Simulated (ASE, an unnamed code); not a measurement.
**Relaxing h-BN/fluorographene heterobilayer (74 atoms)**

Wanted: the relaxed structure of h-BN/fluorographene heterobilayer (74 atoms) and its electronic structure.

Calculated with the unnamed code; Kohn-Sham DFT, PBE+D4, PAW (set soft_2), plane waves.

### Step 1. The structure

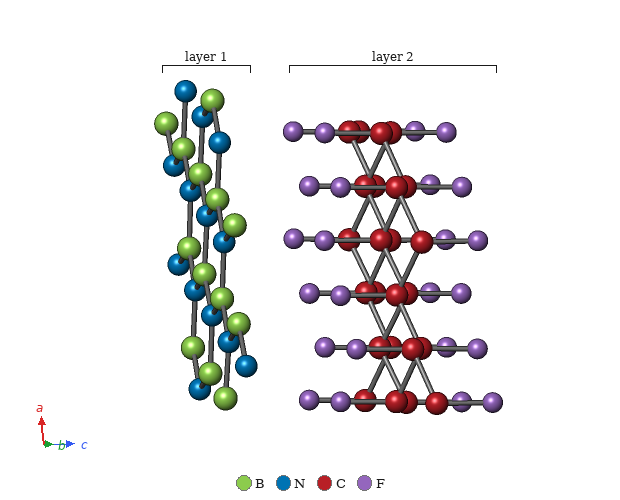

The cell as given, from the side, with the c axis across the page (boron green, nitrogen blue, carbon red, fluorine purple).

The cell holds 74 atoms: 13 B, 13 N, 24 C and 24 F. Cell: a = 9.018 Å, b = 9.017 Å, c = 22.150 Å, α = 90.0°, β = 90.0°, γ = 120.0°. It derives from BN and CF. 13 cells of h-BN (a = 2.504 Å, strained -0.12 %) and 12 cells of fluorographene (a = 2.6 Å, +0.12 %) on one hexagonal cell, twist 16.10 deg; facing planes 2.91 Å apart; 16 Å of vacuum; displaced by a Gaussian of 0.01 Å. Regions: layer 1, 26 atoms (13 B and 13 N); layer 2, 48 atoms (24 C and 24 F). Vacuum lies along c.

Structure file:

```cif
data_structure
_symmetry_space_group_name_H-M 'P 1'
_symmetry_Int_Tables_number 1
_cell_length_a 9.0175
_cell_length_b 9.0175
_cell_length_c 22.1500
_cell_angle_alpha 90.000
_cell_angle_beta 90.000
_cell_angle_gamma 120.000
_cell_volume 1559.83
loop_
_atom_site_label
_atom_site_type_symbol
_atom_site_fract_x
_atom_site_fract_y
_atom_site_fract_z
_atom_site_occupancy
B1 B 0.25813 0.89916 0.36088 1
N2 N 0.20190 0.71869 0.36073 1
B3 B 0.33484 0.66657 0.36129 1
N4 N 0.28232 0.48672 0.36123 1
B5 B 0.56435 0.97617 0.36175 1
N6 N 0.51158 0.79400 0.36092 1
B7 B 0.17912 0.12633 0.36128 1
N8 N 0.12894 0.94996 0.36136 1
B9 B 0.40887 0.43575 0.36025 1
N10 N 0.35849 0.25549 0.36121 1
B11 B 0.64255 0.74465 0.36128 1
N12 N 0.59138 0.56526 0.36094 1
B13 B 0.87165 0.05259 0.36091 1
N14 N 0.81929 0.87049 0.36138 1
B15 B 0.48710 0.20549 0.36221 1
N16 N 0.43609 0.02648 0.36137 1
B17 B 0.71884 0.51376 0.36108 1
N18 N 0.66667 0.33395 0.36139 1
B19 B 0.94859 0.82093 0.36127 1
N20 N 0.89790 0.64035 0.36138 1
B21 B 0.79504 0.28226 0.36119 1
N22 N 0.74289 0.10389 0.36171 1
B23 B 0.02640 0.58953 0.35982 1
N24 N 0.97481 0.41007 0.36105 1
B25 B 0.10088 0.35849 0.36159 1
N26 N 0.05187 0.18004 0.36072 1
C27 C 0.51478 0.51542 0.55471 1
C28 C 0.51295 0.34660 0.57626 1
F29 F 0.51325 0.51193 0.49217 1
F30 F 0.51433 0.34795 0.63799 1
C31 C 0.67986 0.84567 0.55467 1
C32 C 0.68067 0.68005 0.57596 1
F33 F 0.68033 0.84726 0.49235 1
F34 F 0.67962 0.68063 0.63872 1
C35 C 0.51196 0.01297 0.55419 1
C36 C 0.51076 0.84432 0.57699 1
F37 F 0.51517 0.01376 0.49282 1
F38 F 0.51489 0.84837 0.63904 1
C39 C 0.67992 0.34911 0.55463 1
C40 C 0.67886 0.17932 0.57651 1
F41 F 0.68028 0.34576 0.49269 1
F42 F 0.68305 0.18234 0.63851 1
C43 C 0.84575 0.67948 0.55508 1
C44 C 0.84662 0.51379 0.57702 1
F45 F 0.84749 0.68156 0.49228 1
F46 F 0.84747 0.51520 0.63889 1
C47 C 0.84626 0.18065 0.55441 1
C48 C 0.84559 0.01522 0.57625 1
F49 F 0.84789 0.18147 0.49205 1
F50 F 0.84748 0.01441 0.63905 1
C51 C 0.01506 0.51374 0.55452 1
C52 C 0.01147 0.34564 0.57703 1
F53 F 0.01454 0.51359 0.49262 1
F54 F 0.01251 0.34621 0.63867 1
C55 C 0.17940 0.84651 0.55509 1
C56 C 0.18092 0.67772 0.57591 1
F57 F 0.18007 0.84620 0.49288 1
F58 F 0.17908 0.67838 0.63871 1
C59 C 0.01454 0.01397 0.55466 1
C60 C 0.01206 0.84623 0.57605 1
F61 F 0.01627 0.01560 0.49241 1
F62 F 0.01441 0.84637 0.63821 1
C63 C 0.18032 0.34609 0.55366 1
C64 C 0.18029 0.17951 0.57720 1
F65 F 0.18179 0.34843 0.49246 1
F66 F 0.18029 0.17957 0.63935 1
C67 C 0.34604 0.68098 0.55466 1
C68 C 0.34920 0.51440 0.57754 1
F69 F 0.34422 0.67780 0.49255 1
F70 F 0.34932 0.51487 0.63805 1
C71 C 0.34916 0.18318 0.55546 1
C72 C 0.34781 0.01388 0.57684 1
F73 F 0.34726 0.17920 0.49289 1
F74 F 0.34773 0.01284 0.63860 1
```

### Step 2. Single point at the start

A single point comes first, to see the forces before anything moves.

The input, input.yaml:

```yaml
crystal:
  lattice:
    - [9.0175, 0.0, 0.0]
    - [-4.50875, 7.80938, 0.0]
    - [0.0, 0.0, 22.15]
  atoms:
    - { symbol: B, position: [0.25813, 0.89916, 0.36088] }
    - { symbol: "N", position: [0.2019, 0.71869, 0.36073] }
    - { symbol: B, position: [0.33484, 0.66657, 0.36129] }
    - { symbol: "N", position: [0.28232, 0.48672, 0.36123] }
    [... 64 atom lines left out ...]
    - { symbol: F, position: [0.34422, 0.6778, 0.49255] }
    - { symbol: F, position: [0.34932, 0.51487, 0.63805] }
    - { symbol: C, position: [0.34916, 0.18318, 0.55546] }
    - { symbol: C, position: [0.34781, 0.01388, 0.57684] }
    - { symbol: F, position: [0.34726, 0.1792, 0.49289] }
    - { symbol: F, position: [0.34773, 0.01284, 0.6386] }
kpoints:
  mp_grid: { grid: [2, 2, 1] }
hamiltonian:
  xc: pbe
  dispersion: d4
scf:
  occupations: { method: gaussian, width: 0.025 }
output:
  forces: true
  populations: intrinsic
  dos:
    method: { smearing: { sigma: 0.08 } }
    de: 0.1
    projected:
      site_lists:
        B: [B]
        C: [C]
        F: [F]
        "N": ["N"]
        layer_1: [0, 1, 2, 3, 4, 5, 6, 7, 8, 9, 10, 11, 12, 13, 14, 15, 16, 17, 18, 19, 20, 21, 22, 23, 24, 25]
        layer_2: [26, 27, 28, 29, 30, 31, 32, 33, 34, 35, 36, 37, 38, 39, 40, 41, 42, 43, 44, 45, 46, 47, 48, 49, 50, 51, 52, 53, 54, 55, 56, 57, 58, 59, 60, 61, 62, 63, 64, 65, 66, 67, 68, 69, 70, 71, 72, 73]
  eigenvalues: true
```

Run with:

```console
> dft run input.yaml --threads 8 --pin off --max-ram 15872MiB --backend cpu --events-out ev --progress --plain --runs-dir out
```

Numbers of over 12 decimals in the logs are rounded to 6 here.

What it wrote:

```text
Engine: dft, x86_64-unknown-linux-gnu
Pseudopotentials: kind: paw
Pseudopotential: B, paw, valence charge 3, recommended cutoff 420 eV (normal), B.paw
Pseudopotential: N, paw, valence charge 5, recommended cutoff 420 eV (normal), N.paw
Pseudopotential: C, paw, valence charge 4, recommended cutoff 420 eV (normal), C.paw
Pseudopotential: F, paw, valence charge 7, recommended cutoff 420 eV (normal), F.paw
[... 5 lines on functional and potentials left out ...]
Crystal: 74 atoms, lattice volume = 1559.827 Å³
Basis set: ecut = 420 eV, 30387 PW (Γ), exchange–correlation on 128×128×300 points (8 copies of the dense FFT grid, shifted against one another)
Bands: 258, of which v1, the nominal top of the filled ones, is band 184 counted from 1 (183 counted from 0)
Symmetry: 1 space group operations
Space group: P1 (ITA 1), of the structure as read, at distance tolerance 1.2e-4 Å
k-points: 4
[... 9 lines on functional and potentials left out ...]
Initial density: superposition of atomic densities (neutral atoms: chi_scale 0, normalization atom), corrected by the library's trained network
Initial wavefunctions: pseudopotential atomic-orbital guess
Functional: x = pbe(κ = 0.804, μ = 0.219515), c = pbe(β = 0.066725)
SCF iter   1: F=—  HF=-32454.503992 eV  |F-HF|=—  |Δ(HF+E_count)|=         —  Δρ=5.10e-3  dr2=5.03e-1  ethr=1.77e-3  ⟨swp⟩=8.2  Hψ=4637  notcnv=0  defer=237
preconditioner: auto → Resta (q_TF=auto, 2.145 Å⁻¹)  ε∞=2.1  [insulator: Δε(μ)=2.399 eV  Ē_g=17.111 eV  σ=0.025 eV  W_gap=1.00  n_scr=236 (ndim 8)  ℏωp=18.0 eV  f_vac=0.589  D(μ)=0.00/eV (n_scr^D=0)  ε∞_Penn≈2.1  vacuum switching on, ρ_ref=2.1e-2 e/Å³]
SCF iter   2: F=—  HF=-32454.379541 eV  |F-HF|=—  |Δ(HF+E_count)|=   1.24e-1  Δρ=2.65e-3  dr2=1.20e-1  ethr=1.37e-4  ⟨swp⟩=2.5  Hψ=1541  notcnv=0  defer=275
SCF iter   3: F=—  HF=-32454.345951 eV  |F-HF|=—  |Δ(HF+E_count)|=   3.36e-2  Δρ=1.33e-3  dr2=3.55e-2  ethr=3.25e-5  ⟨swp⟩=2.0  Hψ=1287  notcnv=0  defer=275
SCF iter   4: F=—  HF=-32454.336028 eV  |F-HF|=—  |Δ(HF+E_count)|=   9.92e-3  Δρ=3.80e-4  dr2=1.97e-3  ethr=9.64e-6  ⟨swp⟩=2.8  Hψ=1738  notcnv=0  defer=263
SCF iter   5: F=—  HF=-32454.335788 eV  |F-HF|=—  |Δ(HF+E_count)|=   2.39e-4  Δρ=1.59e-4  dr2=2.76e-4  ethr=5.36e-7  ⟨swp⟩=2.0  Hψ=1465  notcnv=0  defer=263
SCF iter   6: F=—  HF=-32454.335852 eV  |F-HF|=—  |Δ(HF+E_count)|=   6.35e-5  Δρ=5.37e-5  dr2=2.65e-5  ethr=7.50e-8  ⟨swp⟩=2.0  Hψ=1465  notcnv=0  defer=263
SCF iter   7: F=—  HF=-32454.336951 eV  |F-HF|=—  |Δ(HF+E_count)|=   1.10e-3  Δρ=1.43e-5  dr2=1.73e-6  ethr=7.21e-9  ⟨swp⟩=2.0  Hψ=1505  notcnv=0  defer=263
SCF iter   8: F=—  HF=-32454.336953 eV  |F-HF|=—  |Δ(HF+E_count)|=   2.48e-6  Δρ=5.95e-6  dr2=2.56e-7  ethr=4.70e-10  ⟨swp⟩=2.2  Hψ=1562  notcnv=0  defer=263
SCF iter   9: F=-32454.336954 eV  HF=-32454.336954 eV  |F-HF|=2.58e-8  |Δ(HF+E_count)|=   4.06e-7  Δρ=1.64e-6  dr2=2.43e-8  ethr=2.72e-11  ⟨swp⟩=21.2  Hψ=6702  notcnv=0
SCF 1 converged in 9 iterations: F = -32454.336954 eV  dr2 = 2.43e-8
  greatest PAW one-centre occupation: 0.935 electrons in one spin orbital (limit 2), on the F atom at site 40 (counted from 0), in its partial waves of l = 0
SCF converged after 9 iterations
Free energy (F): -32454.336954 eV
Harris-Foulkes:  -32454.336954 eV  (|F-HF|=2.58e-8)
Internal energy: -32454.336954 eV  (E = F + TS)
E sigma→0 (E₀):  -32454.336954 eV
Fermi energy:    -0.460694 eV
--- Per-component energies (eV) ---
  E_band       = -4149.535014
  E_kinetic    = 9481.392005
  E_local      = -280187.169056  (includes V_loc(G=0)·N_el)
  E_nonlocal   = 3145.904159
  E_hartree    = 135393.851444
  E_xc         = -4247.405693
  E_vxc        = -5346.785587  (∫ρ·V_xc dr)
  E_paw        = -9873.103150  (= ΣΔE_a)
  E_vpaw       = -2030.625716  (= ΣTr[D̂ρ^β])
  E_aug_tail   = 0.050836  (compensation charges beyond the density's cutoff)
  E_ewald      = 113839.915832
  E_disp       = -7.773330  (pairwise vdW)
  E_smearing   = -0.000000  (= −TS)
  E_closure    = -0.000000  (closes the sum)
  Σ components = -32454.336954   (vs F -32454.336954, Δ=0.00e0)
--- Forces (eV/Å), atoms counted from 1 ---
  atom   1  B     -0.61213243    -0.43953331     0.03568019
  atom   2  N      2.01809556     0.04354408    -0.09026705
  atom   3  B     -1.30254883    -0.02251399    -0.17527838
  atom   4  N     -0.60695653     0.10754534    -0.03408224
  atom   5  B      0.04175888    -0.72051222    -0.17820992
  atom   6  N      0.48075621     0.86972107     0.10596529
  atom   7  B     -0.27508356     0.86113347    -0.09526158
  atom   8  N     -0.03342080    -0.68719102    -0.05936550
  atom   9  B      0.92414437    -0.00606314     0.22587323
  atom  10  N     -0.14005639     0.33184879    -0.02057798
  atom  11  B     -0.65201562    -0.58205537    -0.10529854
  atom  12  N     -0.60838901    -0.38275394    -0.10003383
  atom  13  B      0.20020701    -0.40140269     0.07891234
  atom  14  N      0.29642692     1.15771026    -0.04782341
[...]
atom  73  F     -0.04336459     0.13757362     0.37268276
  atom  74  F      0.10648653     0.02740483     0.16396207
  max |Σ_I F_I| component: 4.78e-5 eV/Å
--- Band table (eV) ---
  k-point 0: bands = ["-28.4716", "-28.0767", "-27.9655", "-27.9139", [... 242 levels ...], "7.6098", "7.6647", "7.7034", "7.7045", "7.7163", "7.7255", "7.7403", "7.7685", "8.1072", "8.1301", "8.6237", "8.6291"]
[...]
--- intrinsic populations: 74 sites ---
  site symbol       q [e]
     0      B      2.6129
     1      N      5.3915
     2      B      2.6141
[...]
73      F      7.2526
  spilling = 0.000000 (of n_electrons = 368.000000)
```

The job ended after 11 s (8 threads of AMD EPYC 9R45, shared host; peak memory 7 GiB).

Read from the output:

* free energy: -32454.3370 eV
* free energy per atom: -438.5721 eV/atom
* SCF cycles: 9
* r.m.s. force component: 0.3996 eV/Å
* longest force: 2.021 eV/Å
* Fermi energy: -0.4607 eV
* gap (highest filled to lowest empty level): 1.485 eV

The r.m.s. force component of 0.40 eV/Å sets the starting point.

Length of the force by element:

```tsv
element	coordination	atoms	mean length of the force (eV/Å)	spread	least	most
B	all	13	0.697	0.283	0.197	1.31
C	all	24	0.748	0.305	0.239	1.42
F	all	24	0.320	0.189	0.0919	0.950
N	all	13	0.690	0.474	0.187	2.02
```

### Step 3. Relaxation

With the cell held, the atoms are moved downhill towards a nearby minimum.

input.yaml, the sections that differ from step 2:

```yaml
output:
  forces: true
relax:
  f_tol: 0.03
  max_steps: 104
# crystal, kpoints, hamiltonian, scf: as in step 2
```

What it wrote:

```text
[...]
Crystal: 74 atoms, lattice volume = 1559.827 Å³
Basis set: ecut = 420 eV, 30387 PW (Γ), exchange–correlation on 128×128×300 points (8 copies of the dense FFT grid, shifted against one another)
Bands: 258, of which v1, the nominal top of the filled ones, is band 184 counted from 1 (183 counted from 0)
Symmetry: 1 space group operations
[...]
k-points: 4
[...]
SCF iter   1: F=—  HF=-32454.503990 eV  |F-HF|=—  |Δ(HF+E_count)|=         —  Δρ=5.10e-3  dr2=5.03e-1  ethr=1.77e-3  ⟨swp⟩=8.2  Hψ=4637  notcnv=0  defer=237
[...]
SCF iter   7: F=-32454.336953 eV  HF=-32454.336951 eV  |F-HF|=1.91e-6  |Δ(HF+E_count)|=   2.80e-5  Δρ=1.17e-5  dr2=1.34e-6  ethr=6.11e-9  ⟨swp⟩=4.0  Hψ=3029  notcnv=0
SCF 1 converged in 7 iterations: F = -32454.336953 eV  dr2 = 1.34e-6
[...]
relax step   1: F+E_penalty+E_count = -32454.33695323 eV  Δ(F+E_penalty+E_count) = +0.000e0 eV  max|allowed force component| = 2.018e0 eV/Å  Δτ_max = 0.0000 Å  (7 SCF iters, dr2 threshold 2.25e-5 eV, accepted)
[...]
relax step   2: F+E_penalty+E_count = -32454.66299677 eV  Δ(F+E_penalty+E_count) = -3.260e-1 eV  max|allowed force component| = 1.055e0 eV/Å  Δτ_max = 0.1941 Å  (8 SCF iters, dr2 threshold 1.00e-4 eV, accepted)
[...]
relax step   3: F+E_penalty+E_count = -32454.74905535 eV  Δ(F+E_penalty+E_count) = -8.606e-2 eV  max|allowed force component| = 2.720e-2 eV/Å  Δτ_max = 0.0177 Å  (5 SCF iters, dr2 threshold 6.96e-5 eV, accepted)
[...]
relax step   4: F+E_penalty+E_count = -32454.74905858 eV  Δ(F+E_penalty+E_count) = -3.239e-6 eV  max|allowed force component| = 2.775e-2 eV/Å  Δτ_max = 0.0000 Å  (5 SCF iters, accepted)
SCF converged after 5 iterations
Free energy (F): -32454.749059 eV
[...]
Internal energy: -32454.749059 eV  (E = F + TS)
E sigma→0 (E₀):  -32454.749059 eV
Fermi energy:    -0.451853 eV
[...]
--- Forces (eV/Å), atoms counted from 1 ---
  atom   1  B      0.00138592     0.00137276     0.00396517
  atom   2  N     -0.00496807     0.00313634    -0.00287028
  atom   3  B     -0.00068121     0.00263028     0.00288000
  atom   4  N      0.00405239    -0.00391576    -0.00284853
  atom   5  B      0.00078111    -0.00177429     0.00502164
  atom   6  N      0.00191297    -0.00207058    -0.00332273
  atom   7  B     -0.00152483     0.00089010     0.00097444
  atom   8  N      0.00078580     0.00057187    -0.00135348
  atom   9  B      0.00030471    -0.00187124     0.00032628
  atom  10  N      0.00090188    -0.00047758    -0.00156752
  atom  11  B     -0.00344358     0.00223014     0.00350692
  atom  12  N      0.00273906     0.00020250     0.00010929
  atom  13  B      0.00151987     0.00538414     0.00032747
  atom  14  N      0.00321879    -0.00219900    -0.00165409
[...]
atom  73  F     -0.00507551    -0.00155262    -0.01374442
  atom  74  F     -0.00408180     0.00088529     0.00286280
  max |Σ_I F_I| component: 1.84e-5 eV/Å
--- Relaxed structure (4 steps of the walk, 4 accepted, 0 SCFs on fresh bases) ---
  F+E_penalty+E_count = -32454.74905858 eV   max|allowed force component| = 2.775e-2 eV/Å
  atoms:
    - { symbol: B, position: [0.256422, 0.897714, 0.354291] }
    - { symbol: N, position: [0.205149, 0.718223, 0.354338] }
    - { symbol: B, position: [0.333352, 0.666950, 0.354278] }
    - { symbol: N, position: [0.282057, 0.487479, 0.354308] }
[...]
- { symbol: F, position: [0.347138, 0.013575, 0.642352] }
```

Elapsed: 16 s, on 8 threads; peak memory 6.9 GiB.

Relaxation path:

```tsv
step	energy less that of the first step (eV)	largest force component (eV/Å)
1	0.0000	2.0181
2	-0.3260	1.0551
3	-0.4121	0.0272
4	-0.4121	0.0277
```

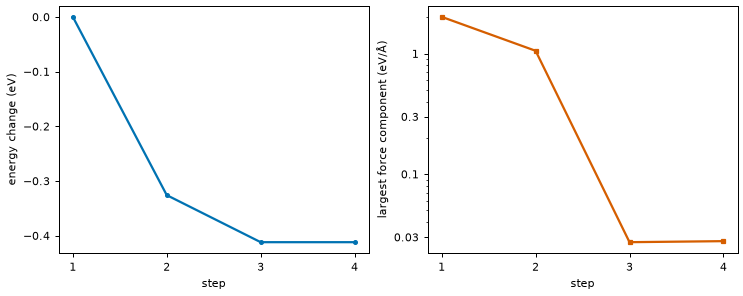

Energy and largest force along the relaxation.

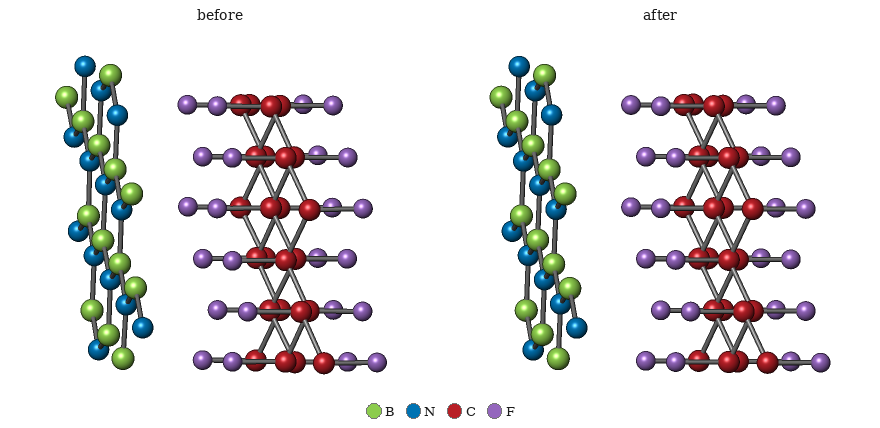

The structure before and after the relaxation, drawn at the same scale.

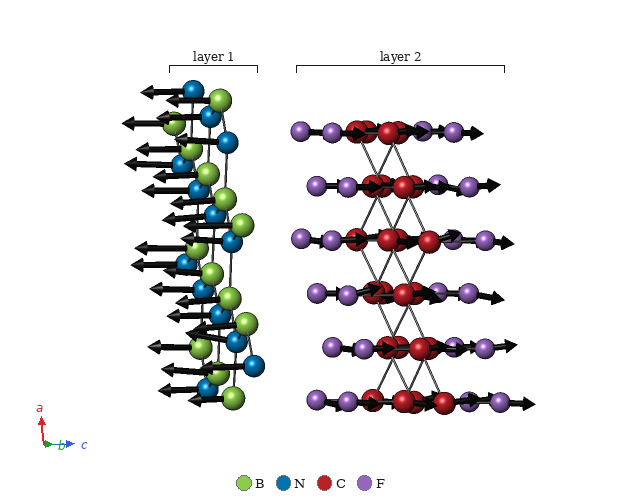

Displacements in the relaxation, exaggerated; the longest in the cell stands for 0.18 Å.

The atoms that moved most (Å):

```tsv
atom	dx	dy	dz	length
B15	0.001	-0.001	-0.180	0.180
B5	0.005	-0.012	-0.166	0.167
N22	0.011	-0.008	-0.164	0.165
N18	0.002	-0.003	-0.163	0.163
B25	0.012	0.006	-0.162	0.162
N16	0.001	-0.004	-0.159	0.159
N20	-0.008	0.007	-0.157	0.158
B3	-0.015	0.003	-0.155	0.156
```

The relaxation changed the energy by -5.57 meV/atom, and atoms moved by 0.11 Å r.m.s., 0.18 Å at most.

### Step 4. Structure statistics after relaxation

Bonds before and after, by the cutoffs listed below:

```tsv
pair	bonds before	bonds after	mean before (Å)	mean after (Å)	spread before (Å)	spread after (Å)
C-C	36	36	1.580	1.581	0.016	0.000
C-F	24	24	1.375	1.371	0.012	0.000
B-N	39	39	1.444	1.444	0.014	0.000
```

Normalised to the volume that the atoms fill. Pair distribution functions g(r), in bins of 0.2 Å:

```tsv
r (Å)	total	C-C	C-F	C-B	C-N	F-F	F-B
1.30	1.09	0.00	5.20	0.00	0.00	0.00	0.00
1.50	2.90	11.85	0.00	0.00	0.00	0.00	0.00
1.70	0.00	0.00	0.00	0.00	0.00	0.00	0.00
1.90	0.00	0.00	0.00	0.00	0.00	0.00	0.00
2.10	0.00	0.00	0.00	0.00	0.00	0.00	0.00
2.30	1.09	0.00	5.20	0.00	0.00	0.00	0.00
2.50	1.05	0.00	0.00	0.00	0.00	0.00	0.00
2.70	1.79	8.55	0.00	0.00	0.00	8.55	0.00
2.90	1.85	0.00	6.85	0.00	0.00	0.00	0.00
3.10	0.35	3.21	0.00	0.00	0.00	0.00	0.08
3.30	0.16	0.00	0.00	0.00	0.00	0.00	0.70
3.50	0.86	0.00	2.37	0.00	0.00	2.30	0.50
3.70	0.18	0.00	0.00	0.00	0.00	0.00	0.77
3.90	0.53	0.00	0.00	0.00	0.00	0.00	0.30
4.10	0.56	3.62	0.00	0.00	0.00	0.00	0.77
4.30	1.09	0.00	3.07	0.00	0.00	0.00	0.36
4.50	0.95	2.87	0.00	0.25	0.25	4.37	0.56
4.70	0.71	0.00	2.63	0.41	0.41	0.00	0.28
4.90	0.23	0.00	0.00	0.47	0.47	0.00	0.53
5.10	0.76	0.00	0.00	0.69	0.69	2.23	0.44
5.30	1.38	2.15	2.04	0.78	0.78	2.15	0.32
5.50	0.53	2.00	0.00	0.89	0.89	0.00	0.52
5.70	0.67	0.00	1.79	0.60	0.60	0.00	0.23
5.90	0.28	0.00	0.00	0.80	0.80	0.00	0.43
6.10	0.31	0.81	0.00	0.61	0.67	0.00	0.37
6.30	0.71	0.00	0.74	0.74	0.68	1.47	0.32
6.50	0.44	1.36	0.00	0.62	0.62	0.00	0.68
6.70	0.57	0.00	0.00	0.57	0.57	0.00	0.59
```

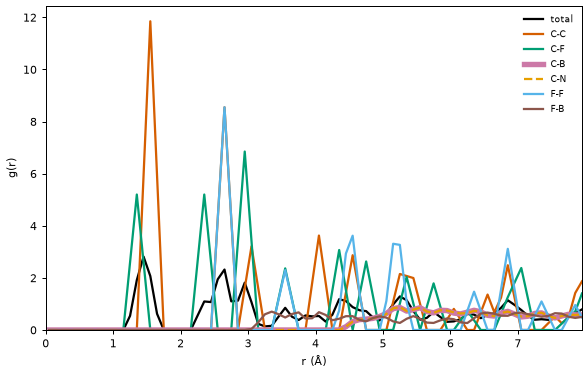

Pair distribution functions, lightly smoothed.

Bonds by pair of elements; cutoffs follow the first minimum of g(r), held within bounds set by covalent radii, and pairs that aren't listed don't count as bonded:

```tsv
pair A-B	cutoff (Å)	bonds	mean length (Å)	spread (Å)	shortest (Å)	B about A	A about B
C-C	1.85	36	1.58	0	1.58	3	3
C-F	1.62	24	1.37	0	1.37	1	1
B-N	1.82	39	1.44	0	1.44	3	3
```

How many atoms have how many bonded neighbours:

```tsv
element	mean	1	3	4
B	3	0	13	0
C	4	0	0	24
F	1	24	0	0
N	3	0	13	0
```

Bond angles, per cent of each kind in bins of 5°:

```tsv
angle (°)	C-C-C	C-C-F	B-N-B	N-B-N
105–110	0.0	100.0	0.0	0.0
110–115	100.0	0.0	0.0	0.0
115–120	0.0	0.0	51.3	48.7
120–125	0.0	0.0	48.7	51.3
```

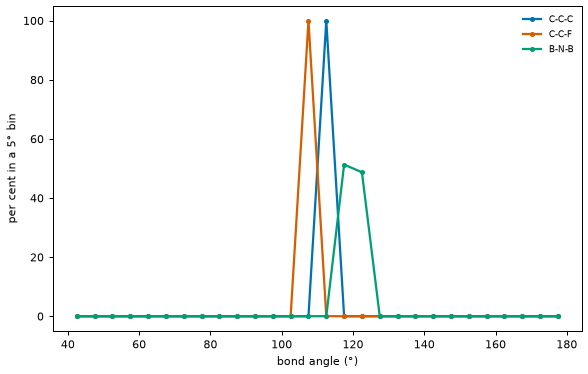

Distributions of the most common bond angles.

Bond angles (no mean is given where the spread exceeds 20°):

```tsv
angle	count	mean (°)	spread (°)
C-C-C	72	111	0
C-C-F	72	108	0
B-N-B	39	120	0
N-B-N	39	120	0
```

By these cutoffs all B atoms have 3, all C atoms have 4, all F atoms have 1 and all N atoms have 3 bonded neighbours.

(Part 1 of 2 ends here.)

[Logs are printed without paths, hosts, clocks, repeated set-up lines and the standing remarks that a program may print on its own settings, such as how far it seeks lower states.]

[Hosts, paths, dates, database ids (printed as entryN), source tags and the programs' standing remarks are cut or masked in the printed files.]
